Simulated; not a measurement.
# GeCl2 (model cell, started as fluorite): a soft mode frozen in

Aim: this structure of GeCl2 (model cell, started as fluorite) is to be tested for unstable modes, and one is followed downhill.

Calculated with an electronic-structure code; DFT PBEsol, scalar-relativistic, plane waves, PAW.

The structure was built from a prototype and need not be the compound's stable phase.

### Step 1. Set-up

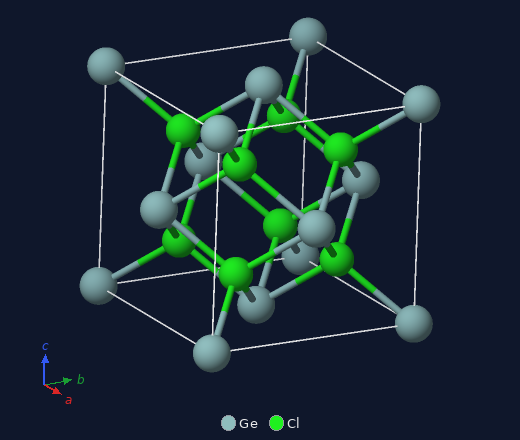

The cell as given, slightly off an axis (germanium teal, chlorine green). This picture shows the conventional cell, with its axes. Some periodic images of atoms are drawn too.

### Step 2. Response at finite wavevector

The cell comes from relaxations at this level that are not shown. Stability and thermal properties need the whole zone. Linear response on a 4×4×4 q mesh gives force constants as far as a supercell of that size would, and the tensors from the zone-centre run are typed in so that the long-range dipole term is interpolated apart.

The input, input.yaml:

```yaml
crystal:
  lattice:
    - [0.0, 3.2449479433, 3.2449479433]
    - [3.2449479433, 0.0, 3.2449479433]
    - [3.2449479433, 3.2449479433, 0.0]
  atoms:
    - { symbol: Ge, position: [0.0, 0.0, 0.0] }
    - { symbol: Cl, position: [0.25, 0.25, 0.25] }
    - { symbol: Cl, position: [0.75, 0.75, 0.75] }
kpoints:
  mp_grid: { grid: [8, 8, 8] }
hamiltonian:
  xc: pbesol
scf:
  occupations: { method: fixed }
output:
  eigenvalues: true
phonons:
  method: dfpt
  qmesh: [4, 4, 4]
  temperatures: { t_max: 1000, t_step: 50 }
  qpath:
    path:
      - [[0.0, 0.0, 0.0], [0.5, 0.0, 0.5], [0.625, 0.25, 0.625]]
      - [[0.375, 0.375, 0.75], [0.0, 0.0, 0.0], [0.5, 0.5, 0.5], [0.5, 0.25, 0.75], [0.5, 0.0, 0.5]]
    npoints: 10
  non_analytic_term:
    high_frequency_dielectric_tensor: [[6.1697, 0.0, 0.0], [0.0, 6.1697, 0.0], [0.0, 0.0, 6.1697]]
    born_effective_charges:
      - { species: Ge, tensor: [[4.0617, 0.0, 0.0], [0.0, 4.0617, 0.0], [0.0, 0.0, 4.0617]] }
      - { species: Cl, tensor: [[-2.0309, 0.0, 0.0], [0.0, -2.0309, 0.0], [0.0, 0.0, -2.0309]] }
      - { species: Cl, tensor: [[-2.0309, 0.0, 0.0], [0.0, -2.0309, 0.0], [0.0, 0.0, -2.0309]] }
    source: "zone-centre run at this cell"
```

Started as:

```bash
$ dft run input.yaml --threads 4 --pin off --max-ram 7168MiB --backend cpu --events-out ev --progress --plain --runs-dir out
```

Numbers of over 12 decimals in the logs are rounded to 6 here.

Log:

```text
Warning: phonons: the dynamical matrix that this run interpolates holds no multipole term above the dipole-dipole one, and a site of this crystal is no centre of inversion, so its interpolated transverse optical and acoustic branches and sound speeds can stay off near Gamma, and the density of states and the thermodynamics with them. What a run solves at a wave vector of phonons.qpoints, Gamma apart, where the deck admits one, is free of this, and under fd what a larger phonons.supercell samples
Engine: dft, aarch64-unknown-linux-gnu
Pseudopotentials: kind: paw
Pseudopotential: Ge, paw, valence charge 14, recommended cutoff 420 eV (normal), Ge.paw
Pseudopotential: Cl, paw, valence charge 7, recommended cutoff 420 eV (normal), Cl.paw
Functional definition: PBEsol
  exchange = pbesol_x
  correlation = pbesol_c
Crystal: 3 atoms, lattice volume = 68.337 Å³
Basis set: ecut = 420 eV, 1363 PW (Γ), exchange–correlation on 64×64×64 points (8 copies of the dense FFT grid, shifted against one another)
Bands: 18, of which v1, the nominal top of the filled ones, is band 14 counted from 1 (13 counted from 0)
Symmetry: 48 space group operations
k-points: 29 of 512
Non-local potential: Ge, projectors of the file, l = 0: 2, l = 1: 2, l = 2: 3, l = 3: 1
Non-local potential: Cl, projectors of the file, l = 0: 2, l = 1: 2, l = 2: 2
PAW form: soft (Blöchl's): semilocal exchange-correlation on the pseudo side does not see the compensation charge
PAW frozen core: Ge, regenerated for the run's functional, and the local potential with it (the file was generated under x = pbe(κ = 0.804, μ = 0.219515), c = pbe(β = 0.066725))
PAW frozen core: Cl, regenerated for the run's functional, and the local potential with it (the file was generated under x = pbe(κ = 0.804, μ = 0.219515), c = pbe(β = 0.066725))
PAW one-centre angular grid: Ge, 590 points (default); XC on 64 Gauss nodes
PAW one-centre angular grid: Cl, 110 points (default); XC on 64 Gauss nodes
Initial density: superposition of atomic densities (neutral atoms: chi_scale 0, normalization atom), corrected by the library's trained network
Initial wavefunctions: pseudopotential atomic-orbital guess
Functional: x = pbesol(κ = 0.804, μ = 0.123457), c = pbesol(β = 0.046)
SCF iter   1: F=—  HF=-6377.050437 eV  |F-HF|=—  |Δ(HF+E_count)|=         —  Δρ=4.15e-3  dr2=1.77e-2  ethr=1.77e-3  ⟨swp⟩=4.2  Hψ=2157  notcnv=0  defer=30
preconditioner: auto → none  [insulator: Δε(μ)=2.343 eV  Ē_g=17.037 eV  n_scr=14 (ndim 8)  ℏωp=23.8 eV  f_vac=0.084  ε∞_Penn≈2.9]
SCF iter   2: F=—  HF=-6377.044680 eV  |F-HF|=—  |Δ(HF+E_count)|=   5.76e-3  Δρ=1.39e-3  dr2=1.40e-3  ethr=6.32e-5  ⟨swp⟩=2.2  Hψ=1064  notcnv=0  defer=51
SCF iter   3: F=—  HF=-6377.044473 eV  |F-HF|=—  |Δ(HF+E_count)|=   2.06e-4  Δρ=6.43e-4  dr2=1.56e-4  ethr=4.99e-6  ⟨swp⟩=3.0  Hψ=992  notcnv=0  defer=52
SCF iter   4: F=—  HF=-6377.044615 eV  |F-HF|=—  |Δ(HF+E_count)|=   1.41e-4  Δρ=1.67e-4  dr2=1.13e-5  ethr=5.57e-7  ⟨swp⟩=2.2  Hψ=777  notcnv=0  defer=36
SCF iter   5: F=—  HF=-6377.044627 eV  |F-HF|=—  |Δ(HF+E_count)|=   1.19e-5  Δρ=1.99e-5  dr2=1.35e-7  ethr=4.03e-8  ⟨swp⟩=2.0  Hψ=911  notcnv=0  defer=22
SCF iter   6: F=—  HF=-6377.044625 eV  |F-HF|=—  |Δ(HF+E_count)|=   1.39e-6  Δρ=3.33e-6  dr2=5.13e-9  ethr=4.83e-10  ⟨swp⟩=2.1  Hψ=774  notcnv=0
SCF iter   7: F=—  HF=-6377.044625 eV  |F-HF|=—  |Δ(HF+E_count)|=   4.81e-8  Δρ=2.65e-7  dr2=6.11e-11  ethr=1.83e-11  ⟨swp⟩=2.1  Hψ=931  notcnv=0
SCF iter   8: F=-6377.044625 eV  HF=-6377.044625 eV  |F-HF|=3.64e-12  |Δ(HF+E_count)|=  6.67e-10  Δρ=2.87e-8  dr2=6.65e-13  ethr=1.00e-12  ⟨swp⟩=9.2  Hψ=3124  notcnv=0
SCF 1 converged in 8 iterations: F = -6377.044625 eV  dr2 = 6.65e-13
  Residual-converged pass: ⟨swp⟩=1.1  Hψ=641  notcnv=0  max |occ|·‖R‖ = 6.9e-9 eV (tolerance 1.0e-8 eV)  dr2=6.65e-13  dr2_onsite=9.24e-14  max |Δocc| = 0.0e0
  greatest PAW one-centre occupation: 0.998 electrons in one spin orbital (limit 2), on the Ge atom at site 0 (counted from 0), in its partial waves of l = 2
NSCF: frozen V_eff on 29 k-points
NSCF: frozen V_eff on 59 k-points
DFPT response loops at q = (0, 0, 0) (fractional): preconditioner auto → none (the input reference at scf.mixing.eps_inf says where Resta's filter doesn't serve); β = 0.50; Broyden in place of MSR1
NSCF: frozen V_eff on 576 k-points
DFPT response loops at q = (0, 0, 0.25) (fractional): preconditioner auto → Resta (q_TF=auto, 2.351 Å⁻¹)  ε∞=5.0 (no band partly filled); β = 1.00, the filter's whole step (`scf.mixing.beta` (0.50) is not read by the response loops at its default; to damp them type it under 1.00, their step now; it binds the ground state too); Broyden in place of MSR1
NSCF: frozen V_eff on 300 k-points
DFPT response loops at q = (0, 0, -0.5) (fractional): mixed as the last ones told, above
NSCF: frozen V_eff on 328 k-points
DFPT response loops at q = (0, 0.25, 0.25) (fractional): preconditioner auto → none (the input reference at scf.mixing.eps_inf says where Resta's filter doesn't serve); β = 0.50; Broyden in place of MSR1
NSCF: frozen V_eff on 1024 k-points
DFPT response loops at q = (0, 0.25, -0.5) (fractional): preconditioner auto → Resta (q_TF=auto, 2.351 Å⁻¹)  ε∞=5.0 (no band partly filled); β = 1.00, the filter's whole step (`scf.mixing.beta` (0.50) is not read by the response loops at its default; to damp them type it under 1.00, their step now; it binds the ground state too); Broyden in place of MSR1
NSCF: frozen V_eff on 576 k-points
DFPT response loops at q = (0, 0.25, -0.25) (fractional): mixed as the last ones told, above
NSCF: frozen V_eff on 190 k-points
DFPT response loops at q = (0, -0.5, -0.5) (fractional): mixed as the last ones told, above
NSCF: frozen V_eff on 328 k-points
DFPT response loops at q = (0.25, -0.5, -0.25) (fractional): mixed as the last ones told, above
SCF converged after 8 iterations
Free energy (F): -6377.044625 eV
Harris-Foulkes:  -6377.044625 eV  (|F-HF|=3.64e-12)
Internal energy: -6377.044625 eV  (E = F + TS)
E sigma→0 (E₀):  -6377.044625 eV
Fermi energy:    4.340526 eV
--- Per-component energies (eV) ---
  E_band       = -213.437679
  E_kinetic    = 428.962926
  E_local      = -3035.208397  (includes V_loc(G=0)·N_el)
  E_nonlocal   = 470.652644
  E_hartree    = 1259.978126
  E_xc         = -285.711164
  E_vxc        = -305.593107  (∫ρ·V_xc dr)
  E_paw        = -3254.170509  (= ΣΔE_a)
  E_vpaw       = -292.208457  (= ΣTr[D̂ρ^β])
  E_aug_tail   = 0.000428  (compensation charges beyond the density's cutoff)
  E_ewald      = -1962.623480
  E_core_change = 1.074800  (= ΣΔE_core)
  E_smearing   = -0.000000  (= −TS)
  E_closure    = 0.000000  (closes the sum)
  Σ components = -6377.044625   (vs F -6377.044625, Δ=0.00e0)
--- Band table (eV; the first three rows and the last of 29) ---
  k-point 0: bands = [... 10 lower, 1.4563, 2.7795, 2.7795, 2.7795, 7.0216, 7.0216, 7.0216, 12.2606]
  k-point 1: bands = [... 10 lower, 1.4375, 2.6941, 2.6941, 3.2715, 7.1423, 7.2034, 7.2034, 12.5207]
  k-point 2: bands = [... 10 lower, 1.4080, 2.4796, 2.4796, 3.9132, 7.6927, 7.6927, 7.7331, 13.1713]
  k-point 28: bands = [... 10 lower, 1.5718, 3.5171, 3.8201, 3.9084, 8.7548, 8.7548, 8.8533, 12.2713]
--- Phonons (Γ-DFPT): 2 representative perturbations + reference (Σ response iterations 7) ---
  ASR residual: 3.256e-5 → 0.000e0 eV/Å²; symmetrization residual: 2.572e-6 eV/Å²
  ASR residual per site (eV/Å²): 1.89e-5 3.26e-5 3.26e-5
  Γ frequencies (cm⁻¹): -57.92 -57.92 -57.92 0.00 0.00 0.00 197.67 197.67 197.67
--- Phonons (arbitrary-q DFPT): 8 irreducible q on the 4×4×4 mesh ---
  q = [0.0000, 0.0000, 0.0000] (star 1, of the zone-centre solve; hermiticity 1.94e-6, symmetrization 5.32e-12): -57.92 -57.92 -57.92 -0.00 0.00 0.00 197.67 197.67 197.67
  q = [0.0000, 0.0000, 0.2500] (star 8, 2 solved perturbations on 288 of 512 k-point pairs; hermiticity 7.99e-7, symmetrization 5.76e-12): -62.03 -62.03 70.59 70.59 79.02 172.61 184.74 184.74 209.42
  q = [0.0000, 0.0000, -0.5000] (star 4, 2 solved perturbations on 150 of 512 k-point pairs; hermiticity 3.78e-6, symmetrization 3.74e-6): -72.19 -72.19 87.67 112.24 112.24 162.66 164.90 164.90 187.15
  q = [0.0000, 0.2500, 0.2500] (star 6, 4 solved perturbations in 528 linear systems a pass and spin channel, the states on 164 of 512 k-point pairs; hermiticity 6.01e-7, symmetrization 7.70e-13): -78.61 -78.61 28.10 28.10 123.14 143.31 185.60 185.60 228.26
  q = [0.0000, 0.2500, -0.5000] (star 24, 4 solved perturbations in 1600 linear systems a pass and spin channel, the states on 512 of 512 k-point pairs; hermiticity 7.22e-7, symmetrization 9.62e-9): -76.22 -61.80 59.74 85.81 88.00 138.94 165.74 173.72 220.80
  q = [0.0000, 0.2500, -0.2500] (star 12, 4 solved perturbations in 904 linear systems a pass and spin channel, the states on 288 of 512 k-point pairs; hermiticity 1.45e-6, symmetrization 4.57e-12): -76.36 -64.39 47.07 106.29 126.93 133.96 153.04 182.15 213.28
  q = [0.0000, -0.5000, -0.5000] (star 3, 4 solved perturbations in 308 linear systems a pass and spin channel, the states on 95 of 512 k-point pairs; hermiticity 7.66e-7, symmetrization 2.10e-8): -78.33 -78.33 -61.04 44.55 44.55 166.22 167.35 167.35 233.70
  q = [0.2500, -0.5000, -0.2500] (star 6, 4 solved perturbations in 502 linear systems a pass and spin channel, the states on 164 of 512 k-point pairs; hermiticity 2.13e-6, symmetrization 1.59e-6): -73.39 -37.36 19.91 87.68 87.68 137.01 137.01 180.51 227.68
  sum rule: each row above includes the acoustic sum rule's correction from the zone centre's row sums; it moved no ω² by more than (0.50 cm⁻¹)²
  mesh force constants: q→R imaginary residual 9.32e-18; ASR residual 3.256e-5 → 0.000e0 eV/Å²; symmetrization residual 3.109e-15 eV/Å²
  interpolated dispersion: 63 rows × 9 modes
  density of states and harmonic sums: on the 20×20×20 q-mesh, interpolated from the force constants of a 4×4×4 supercell (with the dipole–dipole term of supplied tensors)
  largest difference from the sums on the solved wave vectors: F 1.41e-2 eV, S 1.89e-5 and C_V 4.75e-6 eV/K
  zero-point energy: 0.057841 eV/cell   skipped modes (ω ≤ 0): 534, of them read as no rigid motion or as one in doubt: 531 (2.054e0 modes/cell left out, lowest -82.60 cm⁻¹)   left out of the sums: 2.28e-1 of the cell's modes: C_V's classical limit lies that fraction below 3 k_B per atom; for a crystal, a wire or a layer, F and S can be off by more, and a phonons.interpolated_qmesh denser along its periods is the remedy for the sampling
```

Wall time 2.1 min (4 threads of Arm Neoverse V2, shared host); peak memory 1.6 GiB; 8.1 min of CPU time.

Reading the cycles: dr2 is the Hartree energy of the density residual (eV), the measure of convergence; HF is the Harris–Foulkes estimate of the energy, which meets the free energy F at convergence.

Numbers from this step:

* gap on the k-mesh: 2.408 eV
* volume per atom: 22.78 Å³
* sum-rule residual before enforcement: 3.26e-5 eV/Å²
* lowest frequency on the path: -82.60 cm⁻¹
* point group: m-3m
* highest frequency on the path or at a solved wavevector: 233.7 cm⁻¹
* highest optical mode at the zone centre (no LO-TO term): 197.7 cm⁻¹
* lowest optical zone-centre mode: -57.92 cm⁻¹
* lowest mode on the q mesh (acoustic modes at Γ apart): -78.61 cm⁻¹

Frequencies (cm⁻¹) solved at each irreducible wavevector; negative means imaginary. Frequencies by wavevector, by row:

```
q in reciprocal lattice units  star  mode 1  mode 2  mode 3  mode 4  mode 5  mode 6  mode 7  mode 8  mode 9
                        0 0 0     1   -57.9   -57.9   -57.9       0       0       0   197.7   197.7   197.7
                     0 0 0.25     8     -62     -62    70.6    70.6      79   172.6   184.7   184.7   209.4
                     0 0 -0.5     4   -72.2   -72.2    87.7   112.2   112.2   162.7   164.9   164.9   187.2
                  0 0.25 0.25     6   -78.6   -78.6    28.1    28.1   123.1   143.3   185.6   185.6   228.3
                  0 0.25 -0.5    24   -76.2   -61.8    59.7    85.8      88   138.9   165.7   173.7   220.8
                 0 0.25 -0.25    12   -76.4   -64.4    47.1   106.3   126.9     134     153   182.2   213.3
                  0 -0.5 -0.5     3   -78.3   -78.3     -61    44.5    44.5   166.2   167.3   167.3   233.7
              0.25 -0.5 -0.25     6   -73.4   -37.4    19.9    87.7    87.7     137     137   180.5   227.7
```

Interpolated from a 4×4×4 q mesh, with the LO-TO term (at Γ the limit along the path; where Γ stands inside the path, tables give the limit on arrival). Phonon branches along the path, in cm⁻¹:

```
    point  branch 1  branch 2  branch 3  branch 4  branch 5  branch 6  branch 7  branch 8  branch 9
        Γ       -58       -58         0         0         0       198       198       198       224
        X       -78       -78       -61        45        45       166       167       167       234
        U       -74       -52        39        48        97       140       157       172       228
jump to K       -74       -52        39        48        97       140       157       172       228
        Γ       -58       -58         0         0         0       198       198       198       224
        L       -72       -72        88       112       112       163       165       165       187
        W       -73       -37        20        88        88       137       137       180       228
        X       -78       -78       -61        45        45       166       167       167       234
```

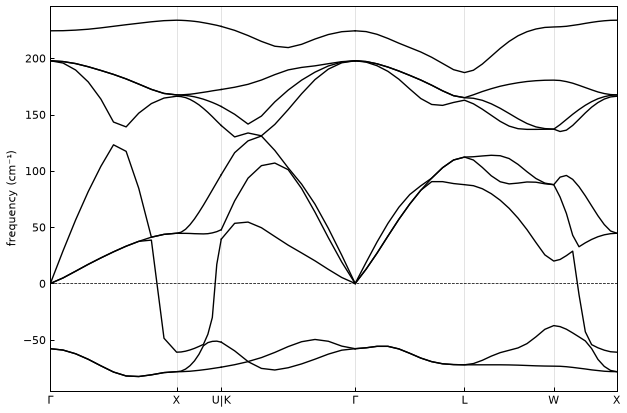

Phonon branches along the path.

Symmetry leaves 8 wavevectors to solve. The lowest mode among them, the acoustic zeros apart, lies at q = (0, 0.25, 0.25) and is imaginary, 78.6i cm⁻¹, so the energy falls along it. Between them the interpolated path dips to 83i cm⁻¹.

### Step 3. The mode frozen in, largest atomic shift 0 Å

The mode followed lies at q = (0, -0.5, -0.5) with frequency 78.3i cm⁻¹ and is 2-fold degenerate, one of the unstable modes though not the softest. At small amplitude the distorted cell has space group no. 11 by a symmetry search on the positions. The undistorted cell that holds it gives the zero of energy on the same k mesh.

System of this step: GeCl2 (model cell, started as fluorite). It takes space group Fm-3m (No. 225, cubic). The conventional cell has a = 6.490 Å, b = 6.490 Å, c = 6.490 Å, α = 90.00°, β = 90.00°, γ = 90.00°. Nearest to Ge lie 8 Cl at 2.81 Å. Nearest to Cl lie 4 Ge at 2.81 Å. Farther neighbours and most contacts between anions are not listed.

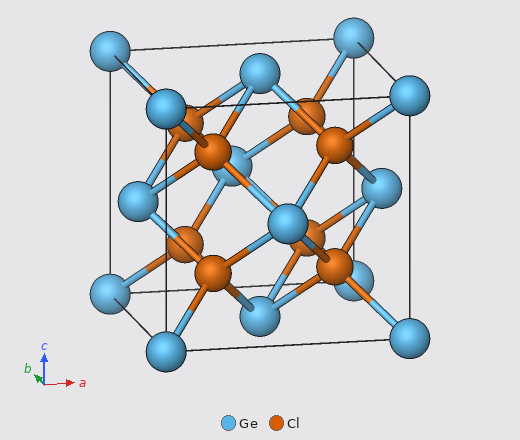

The cell of this step (germanium blue, chlorine orange). Some periodic images of atoms are drawn too.

The input, input.yaml:

```yaml
crystal:
  lattice:
    - [0.0, -3.2449479433, -3.2449479433]
    - [0.0, 3.2449479433, -3.2449479433]
    - [6.4898958866, 0.0, 0.0]
  atoms:
    - { symbol: Ge, position: [0.5, 0.5, 0.5] }
    - { symbol: Ge, position: [0.0, 0.0, 0.0] }
    - { symbol: Cl, position: [0.0, 0.5, 0.75] }
    - { symbol: Cl, position: [0.5, 0.0, 0.25] }
    - { symbol: Cl, position: [0.0, 0.5, 0.25] }
    - { symbol: Cl, position: [0.5, 0.0, 0.75] }
kpoints:
  mp_grid: { grid: [6, 6, 4] }
hamiltonian:
  xc: pbesol
scf:
  occupations: { method: gaussian, width: 0.02 }
output:
  forces: true
  stress: true
  eigenvalues: true
```

Log:

```text
[...]
Crystal: 6 atoms, lattice volume = 136.673 Å³
Basis set: ecut = 420 eV, 2701 PW (Γ), exchange–correlation on 64×64×90 points (8 copies of the dense FFT grid, shifted against one another)
Bands: 34, of which v1, the nominal top of the filled ones, is band 28 counted from 1 (27 counted from 0)
Symmetry: 32 space group operations
[...]
k-points: 30 of 144
[...]
k-point 0: bands = [... 24 lower, 2.9595, 3.6861, 3.6861, 4.0560, 7.0216, 7.0216, 7.0216, 7.2044, ... 2 higher]
  k-point 1: bands = [... 24 lower, 3.0069, 3.5726, 3.5726, 3.5846, 6.8453, 7.0001, 7.4238, 7.4238, ... 2 higher]
  k-point 2: bands = [... 24 lower, 3.2936, 3.2936, 3.2936, 3.2936, 6.7488, 6.7488, 8.3735, 8.3735, ... 2 higher]
  k-point 29: bands = [... 24 lower, 3.8203, 3.8203, 3.9086, 3.9086, 8.7548, 8.7548, 8.7548, 8.7548, ... 2 higher]
[key lines of the parts left out:]
SCF converged after 7 iterations
Free energy (F): -12754.088857 eV
Fermi energy:    5.544773 eV
P = ⅓ Tr σ = -0.0070 GPa (-0.070 kbar)
```

The job ended after 1.6 s (4 threads; peak memory 0.47 GiB).

Numbers from this step:

| Quantity | Value |
| --- | --- |
| pressure | -0.007050 GPa |
| energy from the undistorted cell | 0 meV/atom |

At this level the gap is 2.41 eV on the k-mesh of the self-consistent run, which can miss the band edges.

### Step 4. The mode frozen in, largest atomic shift 0.32 Å

The atoms are moved along the unstable eigenvector, the largest shift by 0.32 Å, with the cell fixed.

input.yaml, the sections that differ from step 3:

```yaml
crystal:
  lattice:
    - [0.0, -3.2449479433, -3.2449479433]
    - [0.0, 3.2449479433, -3.2449479433]
    - [6.4898958866, 0.0, 0.0]
  atoms:
    - { symbol: Ge, position: [0.5694792258, 0.5059228232, 0.5] }
    - { symbol: Ge, position: [-0.0694792258, -0.0059228232, 0.0] }
    - { symbol: Cl, position: [-0.0138289845, 0.501178865, 0.75] }
    - { symbol: Cl, position: [0.5138289845, -0.001178865, 0.25] }
    - { symbol: Cl, position: [-0.0138289845, 0.501178865, 0.25] }
    - { symbol: Cl, position: [0.5138289845, -0.001178865, 0.75] }
# kpoints, hamiltonian, scf, output: as in step 3
```

Log:

```text
[...]
Crystal: 6 atoms, lattice volume = 136.673 Å³
Basis set: ecut = 420 eV, 2701 PW (Γ), exchange–correlation on 64×64×90 points (8 copies of the dense FFT grid, shifted against one another)
Bands: 34, of which v1, the nominal top of the filled ones, is band 28 counted from 1 (27 counted from 0)
Symmetry: 4 space group operations
[...]
k-points: 60 of 144
[...]
k-point 0: bands = [... 24 lower, 3.2469, 3.6446, 3.6614, 3.8852, 6.7917, 7.3108, 7.4772, 7.7018, ... 1 higher]
  k-point 1: bands = [... 24 lower, 3.1997, 3.4346, 3.5068, 3.5467, 7.2278, 7.2943, 7.4549, 7.7569, ... 1 higher]
  k-point 2: bands = [... 24 lower, 3.1594, 3.1594, 3.2964, 3.2964, 7.1986, 7.1986, 8.2622, 8.2622, ... 1 higher]
  k-point 59: bands = [... 24 lower, 3.7467, 3.7467, 3.8182, 3.8182, 8.4713, 8.4713, 9.2319, 9.2319, ... 1 higher]
[key lines of the parts left out:]
SCF converged after 7 iterations
Free energy (F): -12754.181860 eV
Fermi energy:    5.569437 eV
P = ⅓ Tr σ = 1.9560 GPa (19.560 kbar)
```

Run time: 3.2 s. Hardware: 4 threads; peak memory 0.55 GiB.

Numbers from this step:

- pressure: 1.956 GPa
- gap on the k-mesh: 2.383 eV
- energy from the undistorted cell: -15.50 meV/atom

The energy, extrapolated to zero smearing, is -15.50 meV/atom against the undistorted cell.

The run ends at a pressure of 1.96 GPa, with forces up to 0.17 eV/Å.

(Part 1 of 3 ends here.)

[Logs are printed without paths, hosts, clocks, repeated set-up lines and the standing remarks that a program may print on its own settings, such as how far it seeks lower states.]

[Hosts, paths, dates, database ids (printed as entryN), source tags and the programs' standing remarks are cut or masked in the printed files.]
